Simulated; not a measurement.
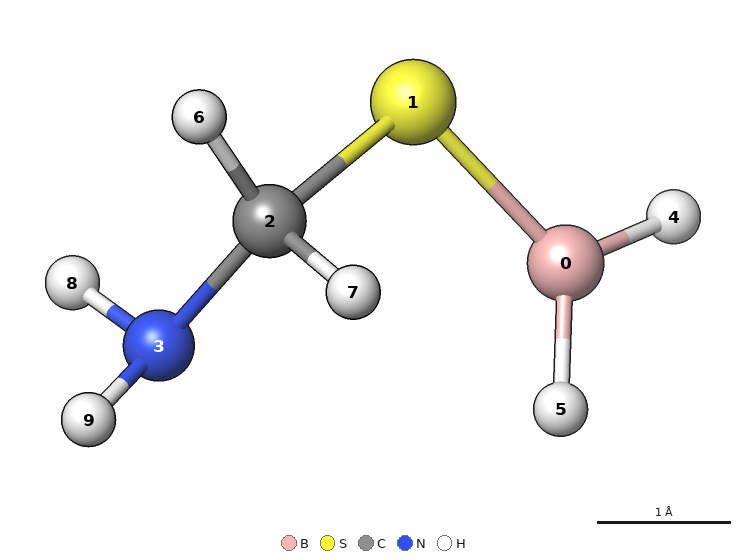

The picture shows the input geometry. Atoms are numbered from 0, in the order of the input.

The calculation was set up as follows.

```yaml
crystal:
  periodic: [false, false, false]
  atoms:
    - {symbol: B, position_ang: [-1.132817, 1.611762, 0.068131]}
    - {symbol: S, position_ang: [-1.256941, -0.026596, 0.690463]}
    - {symbol: C, position_ang: [0.433135, -0.685501, 0.513205]}
    - {symbol: N, position_ang: [0.766470, -0.902180, -0.871967]}
    - {symbol: H, position_ang: [-2.140063, 2.250510, 0.056382]}
    - {symbol: H, position_ang: [-0.085114, 2.046726, -0.297584]}
    - {symbol: H, position_ang: [0.448002, -1.580980, 1.148738]}
    - {symbol: H, position_ang: [1.122949, 0.043833, 0.938502]}
    - {symbol: H, position_ang: [0.191063, -1.630329, -1.276518]}
    - {symbol: H, position_ang: [1.736414, -1.178346, -0.966250]}
basis:
  gaussian: {orbitals: def2-SVP}
hamiltonian: {xc: {name: r2SCAN}}
correlation: {method: rpa}
md: {timestep: 1 fs, n_steps: 20, ensemble: nve, temperature: 500, initial_velocities: maxwell_boltzmann, seed: 33}
```

It was started with:

```sh
dft run in.yaml --threads 2 --pin off --events-out ev --progress --plain --max-ram 4352MiB
```

Output:

```
Error: forces are implemented only for Hartree–Fock and Kohn–Sham states of molecules, for MP2, coupled cluster and FCI on these and for active spaces without a correction or with SC-NEVPT2: ask for no forces
```

The program refused the input.

The calculation behind this (10 atoms in its input) lasted 0.05 s of wall time on 2 threads of Arm Neoverse V1. The host was shared, so the time is rough. The program was a development build.
